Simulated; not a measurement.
# Cd2Hg: a trial structure relaxed, part 3 of 3

Where does Cd2Hg go from the start given, 2H molybdenite type (P6_3/mmc, No. 194)?

DFT PBE, scalar-relativistic, plane waves, PAW. Earlier steps stand in the parts before.

### Step 4. Relaxing cell and atoms

The input, input.yaml:

```yaml
crystal:
  lattice:
    - [3.4144289827, 0.0, 0.0]
    - [-1.7072144914, 2.9569822385, 0.0]
    - [0.0, 0.0, 14.1859945809]
  atoms:
    - { symbol: Cd, position: [0.3333333333, 0.6666666667, 0.5838293742] }
    - { symbol: Cd, position: [0.6666666667, 0.3333333333, 0.0838293742] }
    - { symbol: Cd, position: [0.3333333333, 0.6666666667, 0.9161706258] }
    - { symbol: Cd, position: [0.6666666667, 0.3333333333, 0.4161706258] }
    - { symbol: Hg, position: [0.3333333333, 0.6666666667, 0.25] }
    - { symbol: Hg, position: [0.6666666667, 0.3333333333, 0.75] }
basis:
  ecutwfc: 420
kpoints:
  mp_grid: { grid: [12, 12, 4] }
hamiltonian:
  xc: pbe
scf:
  occupations: { method: gaussian, width: 0.1 }
output:
  forces: true
  stress: true
  eigenvalues: true
relax:
  adjacent_minimum: "off"
  f_tol: 0.01
  max_steps: 80
  cell: { stress_tol: 0.05 }
```

On the command line:

```console
dft run input.yaml --threads 1 --pin off --max-ram 2560MiB --backend cpu --events-out ev --progress --plain --runs-dir out
```

Log:

```text
Warning: RAYON_NUM_THREADS=1 ignored (pool sized by the plan → 1); use --threads N
Engine: dft, aarch64-unknown-linux-gnu
Pseudopotentials: kind: paw
Pseudopotential: Cd, paw, valence charge 20, recommended cutoff 420 eV (normal), Cd.paw
Pseudopotential: Hg, paw, valence charge 20, recommended cutoff 420 eV (normal), Hg.paw
Functional definition: PBE
  parameter kappa = 0.804
  parameter beta = 0.06672455060314922
  exchange = pbe_x(kappa = kappa, mu = beta*pi^2/3)
  correlation = pbe_c(beta = beta)
Crystal: 6 atoms, lattice volume = 143.228 Å³
Basis set: ecut = 420 eV, 2807 PW (Γ), exchange–correlation on 48×48×192 points (8 copies of the dense FFT grid, shifted against one another)
Bands: 72, of which v1, the nominal top of the filled ones, is band 60 counted from 1 (59 counted from 0)
Symmetry: 24 space group operations
Space group: P63/mmc (ITA 194), of the structure as read, at distance tolerance 5.2e-5 Å
k-points: 57 of 576
Non-local potential: Cd, projectors of the file, l = 0: 3, l = 1: 2, l = 2: 2, l = 3: 1
Non-local potential: Hg, projectors of the file, l = 0: 3, l = 1: 2, l = 2: 2, l = 3: 1
PAW form: soft (Blöchl's): semilocal exchange-correlation on the pseudo side does not see the compensation charge
PAW one-centre angular grid: Cd, 590 points (default); XC on 64 Gauss nodes
PAW one-centre angular grid: Hg, 590 points (default); XC on 64 Gauss nodes
Initial density: superposition of atomic densities (neutral atoms: chi_scale 0, normalization atom), corrected by the library's trained network
Initial wavefunctions: pseudopotential atomic-orbital guess
Functional: x = pbe(κ = 0.804, μ = 0.2195149727645171), c = pbe(β = 0.06672455060314922)
SCF iter   1: F=—  HF=-60644.554127 eV  |F-HF|=—  |Δ(HF+E_count)|=         —  Δρ=1.42e-3  dr2=9.51e-3  ethr=1.77e-3  ⟨swp⟩=5.8  Hψ=13647  notcnv=0  defer=81
preconditioner: auto → Kerker (q_TF=auto, 2.649 Å⁻¹)  [metal: Δε(μ)=0.029 eV  Ē_g=12.048 eV  σ=0.100 eV  W_gap=0.16  n_scr=52 (ndim 8)  ℏωp=26.3 eV  f_vac=0.000  D(μ)=3.28/eV (n_scr^D=8)]
SCF iter   2: F=—  HF=-60644.555389 eV  |F-HF|=—  |Δ(HF+E_count)|=   1.26e-3  Δρ=8.32e-4  dr2=4.08e-3  ethr=7.93e-6  ⟨swp⟩=2.6  Hψ=6253  notcnv=0  defer=95
SCF iter   3: F=—  HF=-60644.555044 eV  |F-HF|=—  |Δ(HF+E_count)|=   3.45e-4  Δρ=2.13e-4  dr2=3.07e-4  ethr=3.40e-6  ⟨swp⟩=2.0  Hψ=3990  notcnv=0  defer=95
SCF iter   4: F=—  HF=-60644.555000 eV  |F-HF|=—  |Δ(HF+E_count)|=   4.36e-5  Δρ=8.91e-5  dr2=2.22e-5  ethr=2.56e-7  ⟨swp⟩=2.0  Hψ=4558  notcnv=0  defer=95
SCF iter   5: F=—  HF=-60644.554927 eV  |F-HF|=—  |Δ(HF+E_count)|=   7.29e-5  Δρ=3.41e-5  dr2=3.33e-6  ethr=1.85e-8  ⟨swp⟩=2.2  Hψ=5914  notcnv=0  defer=95
SCF iter   6: F=—  HF=-60644.554928 eV  |F-HF|=—  |Δ(HF+E_count)|=   8.53e-8  Δρ=1.16e-5  dr2=3.42e-7  ethr=2.78e-9  ⟨swp⟩=3.0  Hψ=6525  notcnv=0  defer=95
SCF iter   7: F=-60644.554928 eV  HF=-60644.554928 eV  |F-HF|=1.16e-8  |Δ(HF+E_count)|=   8.51e-9  Δρ=5.16e-6  dr2=4.07e-8  ethr=8.33e-11  ⟨swp⟩=9.9  Hψ=18025  notcnv=0
SCF 1 converged in 7 iterations: F = -60644.554928 eV  dr2 = 4.07e-8
relax step   1: F+E_penalty+E_count = -60644.55492754 eV  Δ(F+E_penalty+E_count) = +0.000e0 eV  max|allowed force component| = 3.112e-2 eV/Å  Δτ_max = 0.0000 Å  P = +0.212 GPa  Ω = 143.228 Å³  (7 SCF iters, dr2 threshold 1.00e-7 eV, accepted)
Crystal: 6 atoms, lattice volume = 144.088 Å³
Basis set: ecut = 420 eV, 2831 PW (Γ), exchange–correlation on 48×48×192 points (8 copies of the dense FFT grid, shifted against one another)
Initial density: handed on by an earlier stage of this run
Initial wavefunctions: those handed on with the density
iter 1 solved again at ethr=4.34e-7 eV; its pass at ethr=3.10e-3 eV (dr2=5.21e-4 eV) is discarded
SCF iter   1: F=—  HF=-60644.557083 eV  |F-HF|=—  |Δ(HF+E_count)|=         —  Δρ=4.31e-4  dr2=4.98e-4  ethr=4.34e-7  ⟨swp⟩=2.3  Hψ=19547  notcnv=0
preconditioner: auto → Kerker (q_TF=auto, 2.646 Å⁻¹)  [metal: Δε(μ)=0.025 eV  Ē_g=12.009 eV  σ=0.100 eV  W_gap=0.14  n_scr=52 (ndim 8)  ℏωp=26.2 eV  f_vac=0.000  D(μ)=3.15/eV (n_scr^D=8)]
SCF iter   2: F=—  HF=-60644.557005 eV  |F-HF|=—  |Δ(HF+E_count)|=   7.82e-5  Δρ=2.32e-4  dr2=2.04e-4  ethr=4.15e-7  ⟨swp⟩=1.0  Hψ=4106  notcnv=0
SCF iter   3: F=—  HF=-60644.556908 eV  |F-HF|=—  |Δ(HF+E_count)|=   9.68e-5  Δρ=6.19e-5  dr2=2.51e-5  ethr=1.70e-7  ⟨swp⟩=2.0  Hψ=4932  notcnv=0
SCF iter   4: F=—  HF=-60644.556904 eV  |F-HF|=—  |Δ(HF+E_count)|=   4.03e-6  Δρ=1.70e-5  dr2=1.81e-6  ethr=2.09e-8  ⟨swp⟩=1.8  Hψ=4192  notcnv=0
SCF iter   5: F=-60644.556904 eV  HF=-60644.556904 eV  |F-HF|=4.66e-8  |Δ(HF+E_count)|=   2.29e-7  Δρ=7.23e-6  dr2=1.28e-7  ethr=2.37e-10  ⟨swp⟩=6.2  Hψ=15362  notcnv=0
SCF 2 converged in 5 iterations: F = -60644.556904 eV  dr2 = 1.28e-7
relax step   2: F+E_penalty+E_count = -60644.55690408 eV  Δ(F+E_penalty+E_count) = -1.977e-3 eV  max|allowed force component| = 9.807e-4 eV/Å  Δτ_max = 0.0064 Å  P = +0.055 GPa  Ω = 144.088 Å³  energy of the carried Pulay correction = -3.062e-4 eV  (5 SCF iters, dr2 threshold 2.84e-7 eV, accepted)
Crystal: 6 atoms, lattice volume = 144.988 Å³
Basis set: ecut = 420 eV, 2819 PW (Γ), exchange–correlation on 48×48×192 points (8 copies of the dense FFT grid, shifted against one another)
iter 1 solved again at ethr=6.41e-7 eV; its pass at ethr=3.10e-3 eV (dr2=7.70e-4 eV) is discarded
SCF iter   1: F=—  HF=-60644.557831 eV  |F-HF|=—  |Δ(HF+E_count)|=         —  Δρ=3.66e-4  dr2=7.78e-4  ethr=6.41e-7  ⟨swp⟩=2.1  Hψ=18661  notcnv=0
preconditioner: auto → Kerker (q_TF=auto, 2.644 Å⁻¹)  [metal: Δε(μ)=0.008 eV  Ē_g=11.974 eV  σ=0.100 eV  W_gap=0.04  n_scr=52 (ndim 8)  ℏωp=26.2 eV  f_vac=0.000  D(μ)=2.96/eV (n_scr^D=8)]
SCF iter   2: F=—  HF=-60644.557752 eV  |F-HF|=—  |Δ(HF+E_count)|=   7.94e-5  Δρ=2.23e-4  dr2=3.89e-4  ethr=6.41e-7  ⟨swp⟩=1.0  Hψ=4104  notcnv=0
SCF iter   3: F=—  HF=-60644.557687 eV  |F-HF|=—  |Δ(HF+E_count)|=   6.47e-5  Δρ=6.46e-5  dr2=3.28e-5  ethr=3.24e-7  ⟨swp⟩=1.8  Hψ=4221  notcnv=0
SCF iter   4: F=—  HF=-60644.557598 eV  |F-HF|=—  |Δ(HF+E_count)|=   8.91e-5  Δρ=2.61e-5  dr2=2.39e-6  ethr=2.74e-8  ⟨swp⟩=1.9  Hψ=4232  notcnv=0
SCF iter   5: F=—  HF=-60644.557598 eV  |F-HF|=—  |Δ(HF+E_count)|=   2.48e-7  Δρ=1.42e-5  dr2=3.10e-7  ethr=1.99e-9  ⟨swp⟩=2.0  Hψ=6098  notcnv=0
SCF iter   6: F=-60644.557598 eV  HF=-60644.557598 eV  |F-HF|=3.87e-9  |Δ(HF+E_count)|=   2.42e-8  Δρ=3.97e-6  dr2=2.47e-8  ethr=4.65e-11  ⟨swp⟩=5.8  Hψ=14737  notcnv=0
SCF 3 converged in 6 iterations: F = -60644.557598 eV  dr2 = 2.47e-8
relax step   3: F+E_penalty+E_count = -60644.55759790 eV  Δ(F+E_penalty+E_count) = -6.938e-4 eV  max|allowed force component| = 1.790e-4 eV/Å  Δτ_max = 0.0004 Å  P = -0.076 GPa  Ω = 144.988 Å³  energy of the carried Pulay correction = -6.249e-4 eV  (6 SCF iters, dr2 threshold 5.58e-8 eV, accepted)
[... 10 lines left out ...]
relax step   4: F+E_penalty+E_count = -60644.55790786 eV  Δ(F+E_penalty+E_count) = -3.100e-4 eV  max|allowed force component| = 3.986e-3 eV/Å  Δτ_max = 0.0010 Å  P = +0.082 GPa  Ω = 144.447 Å³  energy of the carried Pulay correction = -4.337e-4 eV  (6 SCF iters, dr2 threshold 6.97e-8 eV, accepted)
[... 10 lines left out ...]
relax step   5: F+E_penalty+E_count = -60644.55789161 eV  Δ(F+E_penalty+E_count) = +1.624e-5 eV  max|allowed force component| = 4.948e-4 eV/Å  Δτ_max = 0.0011 Å  P = -0.002 GPa  Ω = 144.800 Å³  energy of the carried Pulay correction = -5.586e-4 eV  (6 SCF iters, dr2 threshold 3.45e-8 eV, accepted)
Initial wavefunctions: pseudopotential atomic-orbital guess (no wavefunctions were taken with the density)
iter 1 solved again at ethr=3.53e-9 eV; its pass at ethr=3.10e-3 eV (dr2=4.24e-6 eV) is discarded
SCF iter   1: F=—  HF=-60644.558171 eV  |F-HF|=—  |Δ(HF+E_count)|=         —  Δρ=1.62e-4  dr2=1.13e-6  ethr=3.53e-9  ⟨swp⟩=4.0  Hψ=24622  notcnv=0
preconditioner: auto → Kerker (q_TF=auto, 2.644 Å⁻¹)  [metal: Δε(μ)=0.034 eV  Ē_g=11.978 eV  σ=0.100 eV  W_gap=0.19  n_scr=52 (ndim 8)  ℏωp=26.2 eV  f_vac=0.000  D(μ)=2.85/eV (n_scr^D=8)]
SCF iter   2: F=—  HF=-60644.558354 eV  |F-HF|=—  |Δ(HF+E_count)|=   1.83e-4  Δρ=8.24e-5  dr2=2.99e-7  ethr=9.46e-10  ⟨swp⟩=2.2  Hψ=5916  notcnv=0
SCF iter   3: F=—  HF=-60644.558426 eV  |F-HF|=—  |Δ(HF+E_count)|=   7.16e-5  Δρ=4.21e-6  dr2=3.37e-9  ethr=2.49e-10  ⟨swp⟩=2.0  Hψ=5007  notcnv=0
SCF iter   4: F=—  HF=-60644.558426 eV  |F-HF|=—  |Δ(HF+E_count)|=   1.35e-7  Δρ=7.16e-7  dr2=7.76e-10  ethr=2.81e-12  ⟨swp⟩=2.1  Hψ=7093  notcnv=0
SCF iter   5: F=—  HF=-60644.558426 eV  |F-HF|=—  |Δ(HF+E_count)|=   2.15e-9  Δρ=1.75e-7  dr2=1.93e-10  ethr=1.00e-12  ⟨swp⟩=1.1  Hψ=4109  notcnv=0
SCF iter   6: F=-60644.558426 eV  HF=-60644.558426 eV  |F-HF|=1.46e-11  |Δ(HF+E_count)|=  1.46e-11  Δρ=7.17e-8  dr2=1.97e-11  ethr=1.00e-12  ⟨swp⟩=5.3  Hψ=12119  notcnv=0
SCF 6 converged in 6 iterations: F = -60644.558426 eV  dr2 = 1.97e-11
relax step   6: F+E_penalty+E_count = -60644.55842586 eV  Δ(F+E_penalty+E_count) = -5.342e-4 eV  max|allowed force component| = 4.943e-4 eV/Å  Δτ_max = 0.0000 Å  P = -0.004 GPa  Ω = 144.800 Å³  stress off target by 4.63e-3 GPa  SCF on the basis re-selected at this cell (its energy is not comparable with the rows above)  (6 SCF iters)
basis re-selected at this cell: Δ(F+E_penalty+E_count) = -5.342e-4 eV, ΔP = -0.002 GPa vs the last step (what re-selecting the basis moved, of the pressure what is left beyond the Pulay correction that the steps carried, after the strain that the cell walked since its last selection, with what the two solves' SCF thresholds leave and, on support functions, any second-order correction that the steps lacked; it is no measure of the basis error at this ecutwfc). This SCF's stress stands 4.63e-3 GPa from its target on what of the cell is left free (relax.cell.stress_tol is 5.00e-2 GPa) and its largest allowed force component is 4.94e-4 eV/Å (relax.f_tol is 1.00e-2 eV/Å): within both
SCF converged after 6 iterations
Free energy (F): -60644.558426 eV
Harris-Foulkes:  -60644.558426 eV  (|F-HF|=1.46e-11)
Internal energy: -60644.544181 eV  (E = F + TS)
E sigma→0 (E₀):  -60644.551304 eV
Entropy (-TS):   -0.014245 eV (-2.374 meV/atom)
Fermi energy:    13.278798 eV
--- Per-component energies (eV) ---
  E_band       = -2510.534659
  E_kinetic    = 3226.575610
  E_local      = -17588.286879  (includes V_loc(G=0)·N_el)
  E_nonlocal   = 272.433290
  E_hartree    = 8015.544657
  E_xc         = -1148.713922
  E_vxc        = -1412.273028  (∫ρ·V_xc dr)
  E_paw        = -36218.683062  (= ΣΔE_a)
  E_vpaw       = -3040.074826  (= ΣTr[D̂ρ^β])
  E_aug_tail   = 0.001884  (compensation charges beyond the density's cutoff)
  E_ewald      = -17203.415758
  E_smearing   = -0.014245  (= −TS)
  E_closure    = -0.000000  (closes the sum)
  Σ components = -60644.558426   (vs F -60644.558426, Δ=0.00e0)
--- Forces (eV/Å), atoms counted from 1 ---
  atom   1  Cd     0.00000000     0.00000000    -0.00049429
  atom   2  Cd    -0.00000000    -0.00000000    -0.00049429
  atom   3  Cd     0.00000000     0.00000000     0.00049429
  atom   4  Cd    -0.00000000    -0.00000000     0.00049429
  atom   5  Hg    -0.00000000     0.00000000    -0.00000000
  atom   6  Hg     0.00000000    -0.00000000     0.00000000
  max |Σ_I F_I| component: 2.57e-17 eV/Å
--- Stress (GPa, compression-positive) ---
       -0.004628      -0.000000      -0.000000
       -0.000000      -0.004628      -0.000000
       -0.000000      -0.000000      -0.003246
  P = ⅓ Tr σ = -0.0042 GPa (-0.042 kbar)
--- Band table (eV; the first three rows and the last of 57) ---
  k-point 0: bands = ["-101.7429", "-101.7429", "-89.5254", "-89.5254", "-89.5236", "-89.5236", "-50.5859", "-50.5852", "-50.5783", "-50.5783", "-50.5782", "-50.5782", "-50.5730", "-50.5730", "-50.5730", "-50.5730", "-50.5668", "-50.5660", "-50.2071", "-50.2071", "-50.1581", "-50.1581", "-50.1581", "-50.1581", "4.0994", "4.1782", "4.3494", "4.3494", "4.3618", "4.3618", "4.3701", "4.3774", "4.3774", "4.4141", "4.4141", "4.5544", "4.6219", "4.6219", "4.6850", "4.6850", "4.8757", "4.8832", "4.8832", "4.9279", "4.9279", "5.3426", "5.9181", "6.0737", "6.0759", "6.3280", "6.3280", "6.3503", "6.3503", "6.6831", "6.6831", "6.6905", "6.6905", "8.4766", "8.8173", "12.5114", "13.9768", "19.3267", "19.3637", "22.5437", "22.5437", "23.1559", "23.1559", "23.4027", "23.4027", "24.3750", "24.4213", "24.4352"]
  k-point 1: bands = ["-101.7429", "-101.7429", "-89.5254", "-89.5254", "-89.5236", "-89.5236", "-50.5858", "-50.5853", "-50.5782", "-50.5782", "-50.5782", "-50.5782", "-50.5730", "-50.5730", "-50.5730", "-50.5730", "-50.5667", "-50.5661", "-50.2071", "-50.2071", "-50.1581", "-50.1581", "-50.1581", "-50.1581", "4.1079", "4.1614", "4.3532", "4.3532", "4.3682", "4.3682", "4.3730", "4.3730", "4.4039", "4.4047", "4.4047", "4.5324", "4.6329", "4.6329", "4.6771", "4.6771", "4.8900", "4.8900", "4.9145", "4.9215", "4.9215", "5.2202", "5.9168", "5.9399", "6.3313", "6.3313", "6.3471", "6.3471", "6.4608", "6.6842", "6.6842", "6.6895", "6.6895", "7.7768", "9.6246", "11.7689", "14.8146", "17.7246", "21.0420", "22.5914", "22.5914", "22.9522", "22.9522", "23.6556", "23.6556", "24.3079", "24.3079", "24.3741"]
  k-point 2: bands = ["-101.7429", "-101.7429", "-89.5254", "-89.5254", "-89.5236", "-89.5236", "-50.5855", "-50.5855", "-50.5782", "-50.5782", "-50.5782", "-50.5782", "-50.5730", "-50.5730", "-50.5730", "-50.5730", "-50.5664", "-50.5664", "-50.2071", "-50.2071", "-50.1581", "-50.1581", "-50.1581", "-50.1581", "4.1312", "4.1312", "4.3628", "4.3628", "4.3628", "4.3628", "4.3850", "4.3850", "4.3850", "4.3850", "4.4734", "4.4734", "4.6564", "4.6564", "4.6564", "4.6564", "4.9060", "4.9060", "4.9060", "4.9060", "5.0338", "5.0338", "5.9170", "5.9170", "6.3393", "6.3393", "6.3393", "6.3393", "6.6869", "6.6869", "6.6869", "6.6869", "7.0501", "7.0501", "10.6709", "10.6709", "16.1987", "16.1987", "22.7316", "22.7316", "22.7316", "22.7316", "22.7940", "22.7940", "24.0073", "24.0073", "24.0073", "24.0073"]
  k-point 56: bands = ["-101.7426", "-101.7426", "-89.5241", "-89.5241", "-89.5241", "-89.5241", "-50.5851", "-50.5851", "-50.5848", "-50.5848", "-50.5844", "-50.5844", "-50.5766", "-50.5766", "-50.5709", "-50.5709", "-50.5706", "-50.5706", "-50.2064", "-50.2064", "-50.1652", "-50.1652", "-50.1651", "-50.1651", "4.0863", "4.0863", "4.2439", "4.2439", "4.2581", "4.2581", "4.3722", "4.3722", "4.5323", "4.5323", "4.5355", "4.5355", "4.6695", "4.6695", "4.7780", "4.7780", "4.8395", "4.8395", "4.8581", "4.8581", "6.1553", "6.1553", "6.4088", "6.4088", "6.4401", "6.4401", "6.4850", "6.4850", "6.6004", "6.6004", "10.9047", "10.9047", "11.8469", "11.8469", "13.1044", "13.1044", "13.1927", "13.1927", "13.5594", "13.5594", "15.1725", "15.1725", "16.8771", "16.8771", "16.9571", "16.9571", "18.2317", "18.2317"]
--- Relaxed structure (5 steps of the walk, 5 accepted, 1 SCFs on fresh bases) ---
  F+E_penalty+E_count = -60644.55842586 eV   max|allowed force component| = 4.943e-4 eV/Å   (the final SCF, on the basis selected at the relaxed cell)
  cell:  # Å, volume = 144.8003 Å³
    - [3.4484909523568787, 2.9155452169446764e-11, 0.0]
    - [-1.7242454762036887, 2.9864807694472715, 0.0]
    - [0.0, 0.0, 14.059851298152438]
  atoms:
    - { symbol: Cd, position: [0.33333333333333337, 0.6666666666666667, 0.5834099138548847] }
    - { symbol: Cd, position: [0.6666666666666666, 0.3333333333333333, 0.08340991385488447] }
    - { symbol: Cd, position: [0.33333333333333337, 0.6666666666666667, 0.9165900861451155] }
    - { symbol: Cd, position: [0.6666666666666666, 0.3333333333333333, 0.41659008614511567] }
    - { symbol: Hg, position: [0.33333333333333337, 0.6666666666666667, 0.25000000000000006] }
    - { symbol: Hg, position: [0.6666666666666666, 0.3333333333333333, 0.7500000000000001] }
```

Run time: 2.8 min. Hardware: 1 thread of Arm Neoverse V1, shared host; peak memory 0.67 GiB.

Relaxation path:

```
step  E - E(step 1) (eV/cell)  largest force component (eV/Å)  pressure (GPa)  volume (Å³)
   1                   0.0000                          0.0311            0.21       143.23
   2                  -0.0020                          0.0010            0.05       144.09
   3                  -0.0027                          0.0002           -0.08       144.99
   4                  -0.0030                          0.0040            0.08       144.45
   5                  -0.0030                          0.0005            0.00       144.80
   6                  -0.0035                          0.0005            0.00       144.80
```

Step 1 is the start. Step 6 repeats the geometry before it on a plane-wave basis chosen anew for that cell, so its energy need not be comparable with the rows above.

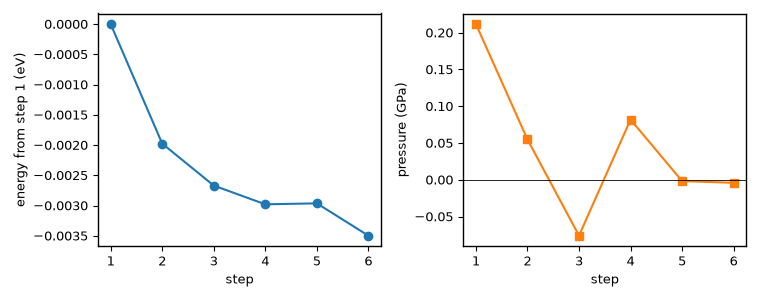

Energy and pressure along the relaxation.

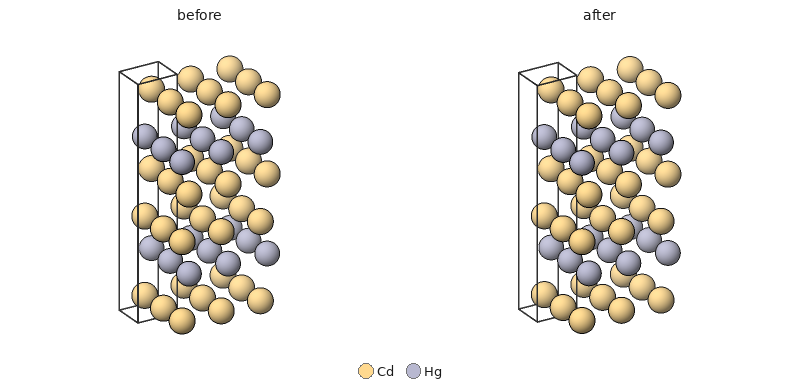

The structure before (left) and after (right) the relaxation, drawn at the same scale.

|  | before | after | change |
| --- | --- | --- | --- |
| a (Å) | 3.414 | 3.448 | +1.0 % |
| b (Å) | 3.414 | 3.448 | +1.0 % |
| c (Å) | 14.186 | 14.060 | -0.9 % |
| volume (Å³/atom) | 23.87 | 24.13 | +1.1 % |
| shortest distance (Å) | 3.073 | 3.074 | 0.0 % |
| space group (0.01 Å) | P6_3/mmc | P6_3/mmc | same |

The run keeps the 24 symmetry operations of the start, so it could not have lowered the symmetry.

### Step 5. Results

The summary covers parts 1 to 3. Changes of volume or cell count from the first structure of part 1.

Formation energies count from the elements, computed with the same settings in runs not shown here.

```
                          quantity                                                                        value
                              cell  a = 3.448 Å, b = 3.448 Å, c = 14.060 Å, α = 90.00°, β = 90.00°, γ = 120.00°
                       space group                                                           P6_3/mmc (No. 194)
                            volume                                                                24.13 Å³/atom
                   gap on the mesh                                                                 none (metal)
formation energy from the elements                                                               +0.024 eV/atom
```

In words: The space group stayed P6_3/mmc, and from the first guess the volume went from 22.40 to 24.13 Å³/atom. The formation energy of +0.02 eV/atom is positive, so the elements lie lower than this structure; another structure of the compound can lie lower. The runs treat Hg without spin-orbit coupling.
